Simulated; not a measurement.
## Single-point calculation, with input and output: HgBr2

System: HgBr2 (Cmc2₁, 6 atoms in the cell).
Method: DFT, PBEsol, all-electron LAPW, scalar-relativistic, no spin polarisation.

It belongs to a series of runs on one base structure; here: reactant 2, LAPW. Figures and captions count atoms from 1; the log counts them from 0 in places.

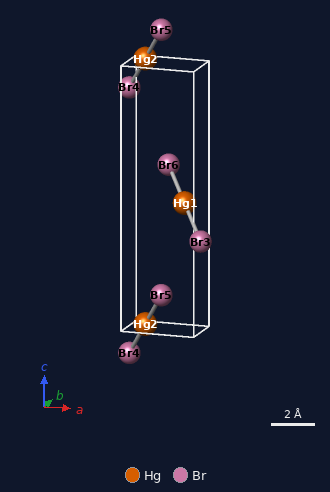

**Figure 1.** The structure as given in the input (ball-and-stick view of the cell of the calculation, seen slightly off an axis; atoms are numbered from 1 in the order of the input).

**Input file**
```yaml
crystal:
  lattice:
    - [2.2656171249, -3.4027332685, 0.0]
    - [2.2656171249, 3.4027332685, 0.0]
    - [0.0, 0.0, 12.6527189003]
  atoms:
    - { symbol: Hg, position: [0.8436597943, 0.1563402057, 0.4960772072] }
    - { symbol: Hg, position: [0.1563402057, 0.8436597943, 0.9960772072] }
    - { symbol: Br, position: [0.1227896276, 0.8772103724, 0.3692626173] }
    - { symbol: Br, position: [0.8772103724, 0.1227896276, 0.8692626173] }
    - { symbol: Br, position: [0.4361107166, 0.5638892834, 0.1226601754] }
    - { symbol: Br, position: [0.5638892834, 0.4361107166, 0.6226601754] }
kpoints:
  mp_grid: { grid: [6, 6, 2] }
scf:
  occupations: { method: fermi_dirac, width: 0.02 }
hamiltonian:
  xc: pbesol
  pseudopotentials: { kind: all_electron, lapw: { basis_error: 0.0005 } }
output:
  forces: true
  stress: true
  eigenvalues: true
```

Run on 2 threads of Intel Xeon @ 2.80GHz (Skylake/Cascade Lake), 24 GiB of memory available, shared host.

Run as:
```bash
dft run input.yaml --threads 2 --pin off --max-ram 5120MiB --backend cpu --events-out ev --progress --plain --runs-dir out
```

**Log**
```
LAPW: plane waves up to 9.449 Å⁻¹, error target 5.0e-4 eV per atom; small_component_spin mean_spin; Br in spheres of 1.188 Å, 25 of its electrons in bands, Dirac shells []; Hg in spheres of 1.298 Å, 44 of its electrons in bands, Dirac shells [] (how accurate: hamiltonian.pseudopotentials.lapw.basis_error, Limitations)
Engine: dft, x86_64-unknown-linux-gnu
Pseudopotentials: kind: all_electron
Pseudopotential: Hg, LAPW, valence charge 44, lapw/all_electron/scalar/gaussian/Hg, Koelling and Harmon's equation, gaussian nucleus
Pseudopotential: Br, LAPW, valence charge 25, lapw/all_electron/scalar/gaussian/Br, Koelling and Harmon's equation, gaussian nucleus
Functional definition: PBEsol
  exchange = pbesol_x
  correlation = pbesol_c
Crystal: 6 atoms, lattice volume = 195.087 Å³
Basis set: ecut = 340.20150631121356 eV, 2767 PW (Γ), exchange–correlation at level 2
Bands: 113, of which v1, the nominal top of the filled ones, is band 94 counted from 1 (93 counted from 0)
Symmetry: 4 space group operations
Space group: Cmc21 (ITA 36), of the structure as read, at distance tolerance 5.8e-5 Å
k-points: 26 of 72
Non-local potential: Hg, projectors of the file, none
Non-local potential: Br, projectors of the file, none
Initial density: superposition of atomic densities (chi_scale 0.1, normalization cell, long waves kept (reshape's long-wave potential 0.48 eV rms))
Initial wavefunctions: plane waves of lowest kinetic energy (no species holds an atomic orbital)
Functional: x = pbesol(κ = 0.804, μ = 0.12345679012345678), c = pbesol(β = 0.046)
iter 1 solved again at ethr=1.55e-3 eV; its pass at ethr=1.00e-1 eV (dr2=2.92e0 eV) is discarded
SCF iter   1: F=—  HF=-1350886.540574 eV  |F-HF|=—  |Δ(HF+E_count)|=         —  Δρ=2.33e-2  dr2=2.92e0  ethr=1.55e-3  ⟨swp⟩=2.0  Hψ=17782  notcnv=0
preconditioner: auto → Resta (q_TF=auto, 2.712 Å⁻¹)  ε∞=3.1  [insulator: Δε(μ)=2.517 eV  Ē_g=13.345 eV  σ=0.020 eV  W_gap=1.00  n_scr=60 (ndim 8)  ℏωp=19.2 eV  f_vac=0.360  D(μ)=0.00/eV (n_scr^D=0)  ε∞_Penn≈3.1]
SCF iter   2: F=—  HF=-1350885.544982 eV  |F-HF|=—  |Δ(HF+E_count)|=   9.96e-1  Δρ=9.60e-3  dr2=3.55e-1  ethr=1.55e-3  ⟨swp⟩=3.0  Hψ=9090  notcnv=0
SCF iter   3: F=—  HF=-1350885.454227 eV  |F-HF|=—  |Δ(HF+E_count)|=   9.08e-2  Δρ=5.57e-3  dr2=1.25e-1  ethr=1.89e-4  ⟨swp⟩=2.0  Hψ=8918  notcnv=0
iter 4 solved again at ethr=2.85e-6 eV; its pass at ethr=6.64e-5 eV (dr2=5.36e-3 eV) is discarded
SCF iter   4: F=—  HF=-1350885.425187 eV  |F-HF|=—  |Δ(HF+E_count)|=         —  Δρ=1.51e-3  dr2=5.35e-3  ethr=2.85e-6  ⟨swp⟩=2.0  Hψ=14907  notcnv=0
the basis was enlarged: its passes take 882.2 KiB over the memory plan, 2 of 2 planned eigensolver slots
SCF iter   5: F=—  HF=-1350885.422727 eV  |F-HF|=—  |Δ(HF+E_count)|=   2.46e-3  Δρ=4.48e-4  dr2=4.26e-4  ethr=2.84e-6  ⟨swp⟩=2.0  Hψ=8424  notcnv=0
SCF iter   6: F=—  HF=-1350885.422991 eV  |F-HF|=—  |Δ(HF+E_count)|=   2.64e-4  Δρ=1.28e-4  dr2=4.35e-5  ethr=2.27e-7  ⟨swp⟩=3.0  Hψ=8590  notcnv=0
SCF iter   7: F=—  HF=-1350885.423026 eV  |F-HF|=—  |Δ(HF+E_count)|=   3.51e-5  Δρ=6.28e-5  dr2=1.39e-5  ethr=2.31e-8  ⟨swp⟩=3.0  Hψ=8723  notcnv=0
SCF iter   8: F=—  HF=-1350885.423040 eV  |F-HF|=—  |Δ(HF+E_count)|=   1.37e-5  Δρ=2.42e-5  dr2=2.10e-6  ethr=7.41e-9  ⟨swp⟩=3.0  Hψ=8724  notcnv=0
SCF iter   9: F=—  HF=-1350885.423044 eV  |F-HF|=—  |Δ(HF+E_count)|=   3.98e-6  Δρ=6.75e-6  dr2=1.16e-7  ethr=1.12e-9  ⟨swp⟩=3.0  Hψ=8855  notcnv=0
SCF iter  10: F=-1350885.423044 eV  HF=-1350885.423044 eV  |F-HF|=1.91e-8  |Δ(HF+E_count)|=   3.55e-7  Δρ=1.85e-6  dr2=1.09e-8  ethr=6.19e-11  ⟨swp⟩=3.0  Hψ=8969  notcnv=0
SCF 1 converged in 10 iterations: F = -1350885.423044 eV  dr2 = 1.09e-8
```

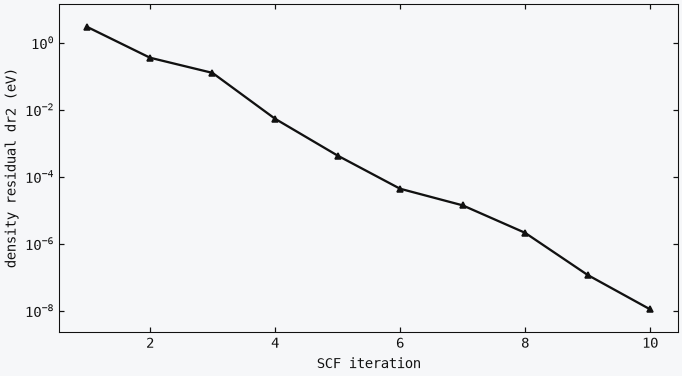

**Figure 2.** Convergence of the self-consistent field: density residual dr2 against the SCF iteration. The residual falls at every step.

```
SCF converged after 10 iterations
Free energy (F): -1350885.423044 eV
Harris-Foulkes:  -1350885.423044 eV  (|F-HF|=1.91e-8)
Internal energy: -1350885.423044 eV  (E = F + TS)
E sigma→0 (E₀):  -1350885.423044 eV
Fermi energy:    6.742481 eV
--- Per-component energies (eV) ---
  E_band       = -18029.208830
  E_kinetic    = 1511620.827286
  E_xc         = -29831.258087
  E_electrostatic = -2832674.992243  (all electrons and nuclei)
  E_smearing   = -0.000000  (= −TS)
  E_closure    = 0.000000  (closes the sum)
  E_atoms      = -1350874.243896  (free atoms, spherical and without spin; not in F)
  Σ components = -1350885.423044   (vs F -1350885.423044, Δ=0.00e0)
  Basis errors (estimates in eV, not in F): energy 2.8e-4 per atom: plane waves 2.7e-4 (1.5e-4 summed), levels above the bands 6.4e-234, relativity 1.8e-8, radial functions 1.9e-5, core shells 2.0e-7; eigenvalues (radial functions only) 1.0e-6; not estimated: angular momenta, meshes, grids; target (lapw.basis_error) 5.0e-4; muffin-tin radii Br 1.188 Å, Hg 1.298 Å
--- Forces (eV/Å), atoms counted from 1 ---
  atom   1  Hg     0.00000000     0.00006687     0.00021530
  atom   2  Hg     0.00000000    -0.00006687     0.00021530
  atom   3  Br     0.00000000     0.00151783     0.00176996
  atom   4  Br     0.00000000    -0.00151783     0.00176996
  atom   5  Br     0.00000000     0.00190827    -0.00198566
  atom   6  Br     0.00000000    -0.00190827    -0.00198566
  max |Σ_I F_I| component: 7.96e-7 eV/Å
--- Stress (GPa, compression-positive) ---
       -0.001441       0.000000       0.000000
        0.000000      -0.008877       0.000000
        0.000000       0.000000      -0.006572
  P = ⅓ Tr σ = -0.0056 GPa (-0.056 kbar)
--- Band table (eV; the first three rows and the last of 26) ---
  k-point 0: bands = ["-337.8309", "-337.8309", "-337.8254", "-337.8254", "-337.7670", "-337.7670", "-337.7660", "-337.7660", "-337.7541", "-337.7541", "-224.7793", "-224.7793", "-224.7700", "-224.7700", "-160.5144", "-160.5144", "-160.5071", "-160.5071", "-160.3448", "-160.3448", "-160.3443", "-160.3443", "-160.3359", "-160.3359", "-160.3325", "-160.3325", "-107.7602", "-107.7602", "-85.7489", "-85.7489", "-85.7489", "-85.7489", "-85.7078", "-85.7078", "-85.7040", "-85.7040", "-85.6874", "-85.6874", "-85.6865", "-85.6865", "-85.6820", "-85.6820", "-56.2927", "-56.2927", "-56.1223", "-56.1223", "-56.1220", "-56.1220", "-54.0116", "-54.0116", "-54.0036", "-54.0036", "-53.9671", "-53.9671", "-53.9668", "-53.9668", "-53.9596", "-53.9596", "-53.9571", "-53.9571", "-53.8396", "-53.8396", "-53.8393", "-53.8393", "-53.8287", "-53.8287", "-53.8284", "-53.8284", "-8.4197", "-8.2833", "-7.9598", "-7.7938", "-0.6337", "-0.5552", "-0.0587", "-0.0301", "-0.0281", "-0.0127", "0.4719", "0.4725", "0.5757", "0.5801", "2.1042", "2.3783", "3.6650", "4.1651", "4.7716", "4.9771", "5.0890", "5.2159", "5.2436", "5.3241", "5.5417", "5.5732", "7.8455", "8.9373", "10.4530", "10.4542", "12.0998", "12.1650", "14.2003", "14.4345", "14.9238", "15.0570", "16.0075", "16.0411", "16.4076", "16.8145", "16.8605", "16.9943", "17.0816", "17.3398", "17.4123"]
  k-point 1: bands = ["-337.8309", "-337.8309", "-337.8254", "-337.8254", "-337.7670", "-337.7670", "-337.7660", "-337.7660", "-337.7541", "-337.7541", "-224.7793", "-224.7793", "-224.7700", "-224.7700", "-160.5144", "-160.5144", "-160.5071", "-160.5071", "-160.3448", "-160.3448", "-160.3443", "-160.3443", "-160.3359", "-160.3359", "-160.3325", "-160.3325", "-107.7602", "-107.7602", "-85.7489", "-85.7489", "-85.7489", "-85.7489", "-85.7078", "-85.7078", "-85.7040", "-85.7040", "-85.6874", "-85.6874", "-85.6865", "-85.6865", "-85.6820", "-85.6820", "-56.2927", "-56.2927", "-56.1223", "-56.1223", "-56.1220", "-56.1220", "-54.0116", "-54.0116", "-54.0036", "-54.0036", "-53.9671", "-53.9671", "-53.9668", "-53.9668", "-53.9596", "-53.9596", "-53.9571", "-53.9571", "-53.8396", "-53.8396", "-53.8393", "-53.8393", "-53.8287", "-53.8287", "-53.8284", "-53.8284", "-8.3629", "-8.3629", "-7.8655", "-7.8655", "-0.5926", "-0.5926", "-0.0376", "-0.0376", "-0.0291", "-0.0291", "0.4722", "0.4722", "0.5778", "0.5778", "2.2137", "2.2137", "3.9887", "3.9887", "4.8827", "4.8827", "5.0208", "5.0208", "5.2823", "5.2823", "5.6046", "5.6046", "8.3862", "8.3862", "10.4865", "10.4865", "12.1329", "12.1329", "14.2268", "14.2268", "15.2089", "15.2089", "16.0743", "16.0743", "16.3746", "16.3746", "16.9602", "16.9602", "17.2666", "17.2666", "17.5294"]
  k-point 2: bands = ["-337.8309", "-337.8309", "-337.8254", "-337.8254", "-337.7670", "-337.7670", "-337.7660", "-337.7660", "-337.7541", "-337.7541", "-224.7793", "-224.7793", "-224.7700", "-224.7700", "-160.5144", "-160.5144", "-160.5071", "-160.5071", "-160.3448", "-160.3448", "-160.3443", "-160.3443", "-160.3359", "-160.3359", "-160.3325", "-160.3325", "-107.7602", "-107.7602", "-85.7489", "-85.7489", "-85.7489", "-85.7489", "-85.7078", "-85.7078", "-85.7040", "-85.7040", "-85.6874", "-85.6874", "-85.6865", "-85.6865", "-85.6820", "-85.6820", "-56.2928", "-56.2928", "-56.1224", "-56.1224", "-56.1220", "-56.1220", "-54.0116", "-54.0116", "-54.0036", "-54.0036", "-53.9671", "-53.9671", "-53.9668", "-53.9668", "-53.9596", "-53.9596", "-53.9571", "-53.9571", "-53.8396", "-53.8396", "-53.8393", "-53.8393", "-53.8287", "-53.8287", "-53.8284", "-53.8284", "-8.3511", "-8.2257", "-7.9434", "-7.7951", "-0.6045", "-0.5260", "-0.0473", "-0.0294", "0.0462", "0.0690", "0.4555", "0.4585", "0.5800", "0.5837", "2.0751", "2.2063", "3.5939", "4.0243", "4.5965", "4.6317", "4.7434", "4.9779", "5.0036", "5.2687", "5.4221", "5.5634", "8.3387", "8.9673", "11.0468", "11.0824", "11.8707", "12.0480", "13.7537", "14.4173", "14.8400", "14.8958", "15.4918", "15.7818", "15.9636", "16.4634", "16.6927", "16.9798", "17.2196", "17.5059", "17.8676"]
  k-point 25: bands = ["-337.8309", "-337.8309", "-337.8254", "-337.8254", "-337.7670", "-337.7670", "-337.7660", "-337.7660", "-337.7541", "-337.7541", "-224.7793", "-224.7793", "-224.7700", "-224.7700", "-160.5144", "-160.5144", "-160.5071", "-160.5071", "-160.3448", "-160.3448", "-160.3443", "-160.3443", "-160.3359", "-160.3359", "-160.3325", "-160.3325", "-107.7602", "-107.7602", "-85.7489", "-85.7489", "-85.7489", "-85.7489", "-85.7078", "-85.7078", "-85.7040", "-85.7040", "-85.6874", "-85.6874", "-85.6865", "-85.6865", "-85.6820", "-85.6820", "-56.2931", "-56.2931", "-56.1226", "-56.1226", "-56.1222", "-56.1222", "-54.0116", "-54.0116", "-54.0036", "-54.0036", "-53.9670", "-53.9670", "-53.9668", "-53.9668", "-53.9596", "-53.9596", "-53.9570", "-53.9570", "-53.8395", "-53.8395", "-53.8393", "-53.8393", "-53.8287", "-53.8287", "-53.8284", "-53.8284", "-7.9367", "-7.9367", "-7.8520", "-7.8520", "-0.4208", "-0.4208", "0.1447", "0.1447", "0.1707", "0.1707", "0.4852", "0.4852", "0.5780", "0.5780", "1.9972", "1.9972", "2.7762", "2.7762", "3.8202", "3.8202", "3.9123", "3.9123", "5.1190", "5.1190", "5.3527", "5.3527", "8.5570", "8.5570", "11.0983", "11.0983", "12.9054", "12.9054", "13.0925", "13.0925", "15.1159", "15.1159", "15.5437", "15.5437", "16.4025", "16.4025", "17.1548", "17.1548", "17.6236", "17.6236", "19.7357"]
```

**Summary**

| quantity | value |
| --- | --- |
| outcome | converged |
| space group (tolerance 0.01 Å) | Cmc2₁ (36) |
| electrons in bands (core shells apart) | 188 |
| free energy | −1350885.4230 eV |
| Fermi energy | 6.742 eV |
| gap on the k-point mesh | 2.24 eV |
| pressure | −0.01 GPa |
| largest force (length of the vector) | 0.003 eV/Å |
| wall time | 2.4 min (CPU time 4.7 min) |
| peak memory | 1.3 GiB |

**Remarks**

Spin–orbit coupling is left out, which matters for Hg.
